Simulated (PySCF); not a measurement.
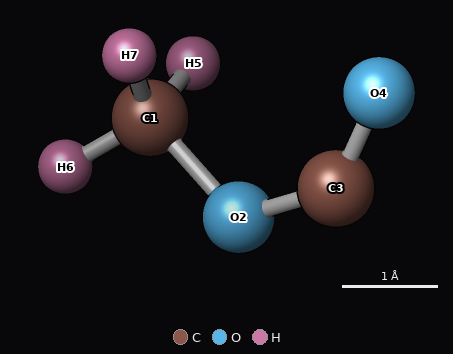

The structure as given in the input (ball-and-stick view, seen at a tilt; atoms are numbered from 1 in the order of the input).

## Geometry relaxation, with input and output: C2H3O2

- system: C2H3O2, multiplicity 2, SMILES CO[C]=O
- method: PBE0-D3(BJ)/def2-SVP geometry optimisation, gas phase (PySCF 2.14.0)

**Log**
```
step   0  E = -227.97554160  max force = 0.029863
step   1  E = -227.97656943  max force = 0.019059
step   2  E = -227.97794147  max force = 0.008599
step   3  E = -227.97805535  max force = 0.003203
step   4  E = -227.97808581  max force = 0.001272
step   5  E = -227.97809525  max force = 0.001102
step   6  E = -227.97811627  max force = 0.004064
step   7  E = -227.97812649  max force = 0.006061
step   8  E = -227.97814816  max force = 0.003516
step   9  E = -227.97815874  max force = 0.000170
optimisation converged
```

**Trajectory as extended XYZ (Å, eV, eV/Å), 10 frames, from step=0 to step=9**
```
7
Properties=species:S:1:pos:R:3:forces:R:3 step=0 energy=-6203.53047
C    -1.0631   -0.1814    0.0693    0.7838  -0.0454  -0.0184
O     0.3224   -0.6521    0.1148   -1.4195  -0.3916   0.1576
C     1.2804    0.1611   -0.1092    1.5356   1.2288  -0.3411
O     1.3725    1.3271   -0.3619   -0.6240  -0.8700   0.2160
H    -1.3547   -0.0364   -0.9698   -0.0951   0.0309  -0.3106
H    -1.6585   -0.9612    0.5342   -0.1562  -0.2325   0.1263
H    -1.1462    0.7572    0.6153   -0.0247   0.2799   0.1702
7
Properties=species:S:1:pos:R:3:forces:R:3 step=1 energy=-6203.55843
C    -0.9929   -0.1856    0.0669   -0.4569   0.0676   0.0436
O     0.3241   -0.7050    0.1296    0.9533  -0.1912   0.0264
C     1.2788    0.1725   -0.1105   -0.9801   0.0936   0.0155
O     1.1194    1.3236   -0.3525    0.6216   0.0427  -0.0543
H    -1.2819   -0.0222   -0.9821   -0.0398   0.0240   0.0196
H    -1.6440   -0.9367    0.5277   -0.0395   0.0026  -0.0268
H    -1.0508    0.7678    0.6133   -0.0587  -0.0393  -0.0240
7
Properties=species:S:1:pos:R:3:forces:R:3 step=2 energy=-6203.59577
C    -1.0168   -0.1923    0.0707   -0.1766   0.0677  -0.0248
O     0.3249   -0.6849    0.1284    0.4422   0.2945  -0.0618
C     1.2843    0.1846   -0.1115   -0.2766  -0.1104   0.0221
O     1.2309    1.3421   -0.3676   -0.0351  -0.2363   0.0530
H    -1.3168   -0.0313   -0.9755    0.0163  -0.0092   0.0035
H    -1.6506   -0.9603    0.5283    0.0151   0.0008  -0.0098
H    -1.1032    0.7563    0.6195    0.0148  -0.0070   0.0178
7
Properties=species:S:1:pos:R:3:forces:R:3 step=3 energy=-6203.59887
C    -1.0182   -0.1889    0.0714   -0.0687   0.0257  -0.0167
O     0.3281   -0.6819    0.1334    0.1492   0.1081  -0.0055
C     1.2840    0.1806   -0.1099   -0.1303  -0.1647   0.0264
O     1.2294    1.3338   -0.3747   -0.0030   0.0439  -0.0105
H    -1.3124   -0.0256   -0.9758    0.0204  -0.0002   0.0024
H    -1.6515   -0.9604    0.5230    0.0132  -0.0050  -0.0043
H    -1.1068    0.7566    0.6250    0.0192  -0.0077   0.0082
7
Properties=species:S:1:pos:R:3:forces:R:3 step=4 energy=-6203.59970
C    -1.0197   -0.1854    0.0727   -0.0074  -0.0045  -0.0069
O     0.3274   -0.6809    0.1420   -0.0085  -0.0113   0.0278
C     1.2806    0.1753   -0.1084    0.0217  -0.0581  -0.0030
O     1.2279    1.3259   -0.3857   -0.0008   0.0654  -0.0173
H    -1.3023   -0.0171   -0.9764    0.0009   0.0100   0.0024
H    -1.6545   -0.9601    0.5160   -0.0030   0.0008  -0.0042
H    -1.1066    0.7566    0.6321   -0.0028  -0.0023   0.0012
7
Properties=species:S:1:pos:R:3:forces:R:3 step=5 energy=-6203.59995
C    -1.0206   -0.1831    0.0744    0.0222  -0.0109  -0.0071
O     0.3266   -0.6802    0.1507   -0.0567  -0.0391   0.0368
C     1.2808    0.1710   -0.1070    0.0381   0.0243  -0.0235
O     1.2298    1.3191   -0.3974    0.0067   0.0146  -0.0057
H    -1.2951   -0.0087   -0.9758   -0.0017   0.0104  -0.0002
H    -1.6587   -0.9597    0.5092   -0.0031   0.0001  -0.0029
H    -1.1100    0.7559    0.6383   -0.0054   0.0006   0.0026
7
Properties=species:S:1:pos:R:3:forces:R:3 step=6 energy=-6203.60053
C    -1.0235   -0.1727    0.0815    0.0781  -0.0257  -0.0052
O     0.3208   -0.6773    0.1894   -0.1386  -0.0780   0.0491
C     1.2811    0.1531   -0.1014    0.0772   0.2090  -0.0802
O     1.2387    1.2874   -0.4487    0.0161  -0.1231   0.0352
H    -1.2634    0.0277   -0.9722   -0.0087   0.0090  -0.0048
H    -1.6755   -0.9571    0.4797   -0.0111   0.0027   0.0002
H    -1.1255    0.7532    0.6641   -0.0131   0.0061   0.0057
7
Properties=species:S:1:pos:R:3:forces:R:3 step=7 energy=-6203.60080
C    -1.0271   -0.1549    0.0927    0.1065  -0.0350   0.0005
O     0.3096   -0.6697    0.2515   -0.1831  -0.0869   0.0431
C     1.2822    0.1237   -0.0926    0.0948   0.3116  -0.1349
O     1.2556    1.2282   -0.5302    0.0204  -0.2049   0.0879
H    -1.2131    0.0860   -0.9632   -0.0082   0.0024  -0.0083
H    -1.6997   -0.9493    0.4316   -0.0167   0.0052   0.0034
H    -1.1548    0.7502    0.7026   -0.0138   0.0075   0.0084
7
Properties=species:S:1:pos:R:3:forces:R:3 step=8 energy=-6203.60139
C    -1.0263   -0.1574    0.0905    0.0663  -0.0127  -0.0004
O     0.3094   -0.6724    0.2422   -0.0971  -0.0487   0.0191
C     1.2829    0.1264   -0.0949    0.0436   0.1808  -0.0673
O     1.2563    1.2365   -0.5145    0.0102  -0.1304   0.0479
H    -1.2204    0.0777   -0.9654   -0.0077   0.0027  -0.0052
H    -1.6992   -0.9479    0.4386   -0.0063   0.0023   0.0006
H    -1.1499    0.7515    0.6959   -0.0089   0.0060   0.0052
7
Properties=species:S:1:pos:R:3:forces:R:3 step=9 energy=-6203.60168
C    -1.0262   -0.1529    0.0905   -0.0017   0.0046   0.0004
O     0.3036   -0.6745    0.2506    0.0087   0.0055  -0.0055
C     1.2839    0.1181   -0.0915   -0.0058  -0.0081   0.0050
O     1.2644    1.2228   -0.5207   -0.0008  -0.0049   0.0033
H    -1.2128    0.0887   -0.9656   -0.0008   0.0009  -0.0011
H    -1.7068   -0.9412    0.4293   -0.0015   0.0013  -0.0018
H    -1.1533    0.7533    0.6997    0.0019   0.0007  -0.0004
```

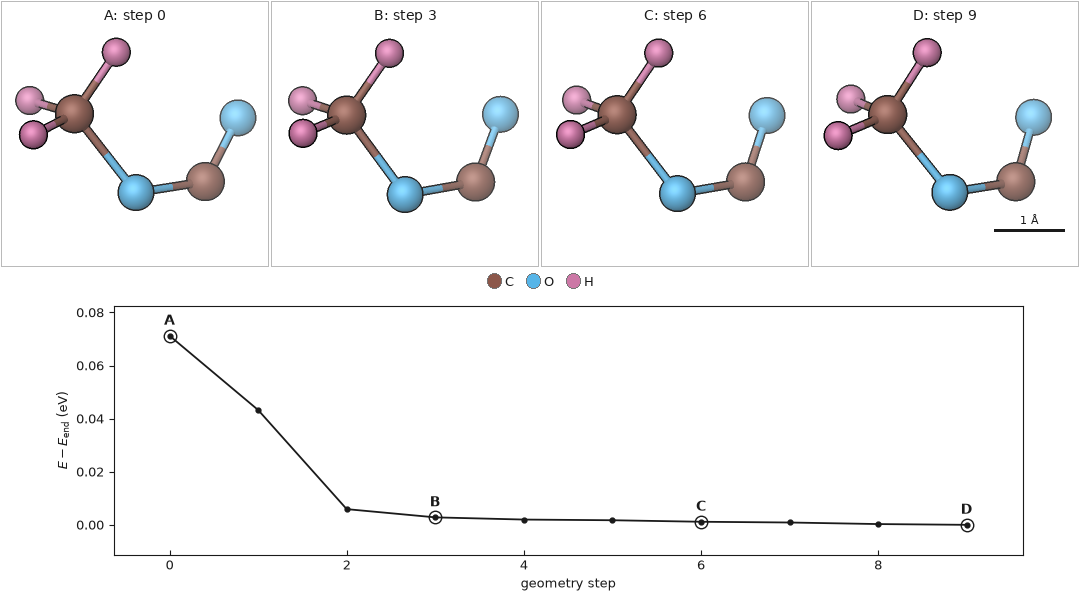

Frames of the relaxation (ball-and-stick view, seen at a tilt) above the curves, on which the letters mark them (steps are counted from 0).

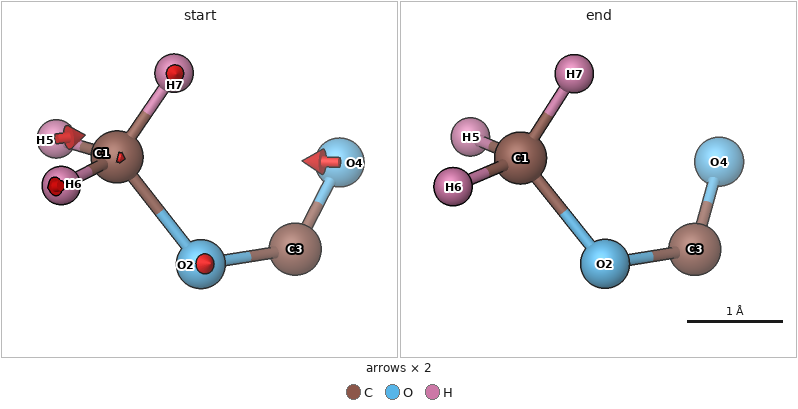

Before (left) and after (right) the relaxation, at one scale (ball-and-stick view, seen at a tilt). The red arrows give the displacements, magnified 2 times. After 9 geometry steps the energy has fallen by 0.071 eV. The largest force component goes from 1.5 to 0.0087 eV/Å. O4 moves most after the best rigid fit: 0.22 Å. Largest moves by element: O 0.22 Å, H 0.18 Å, C 0.05 Å. Among the contacts that change: O2–C3 1.276 → 1.306 Å, C1–O2 1.464 → 1.437 Å, C3–O4 1.197 → 1.185 Å, C1–H5 1.089 → 1.099 Å. Among the angles that change: O2–C3–O4 135.7° → 130.4°, C1–O2–C3 120.0° → 116.4°. (Atoms are counted from 1 in the order of the input.)

This output came from the following input.

**The input**
```
{"job": {"xc": "PBE0", "basis": "def2-SVP", "d3": "d3bj", "grid": 1, "kind": "geom"}, "charge": 0, "multiplicity": 2}
C     -1.063062    -0.181374     0.069321
O      0.322363    -0.652108     0.114787
C      1.280401     0.161117    -0.109171
O      1.372504     1.327113    -0.361858
H     -1.354717    -0.036420    -0.969835
H     -1.658497    -0.961202     0.534195
H     -1.146239     0.757161     0.615274
```

The first line tells a small driver script what to run in PySCF; the rest is the geometry in Å.

Launched with:
```bash
OMP_NUM_THREADS=1 python <driver script> task.json out
```

**Key numbers**

- outcome: converged
- total energy: −227.978159 hartree
- ⟨S²⟩: 0.753
- dipole moment: 2.66 D
- point group: Cs
- hardware: 1 CPU thread, shared host
- wall time: 18 s
- peak memory: 0.33 GiB

Hardware: one thread of AMD EPYC 7B13. The machine was shared with other jobs.
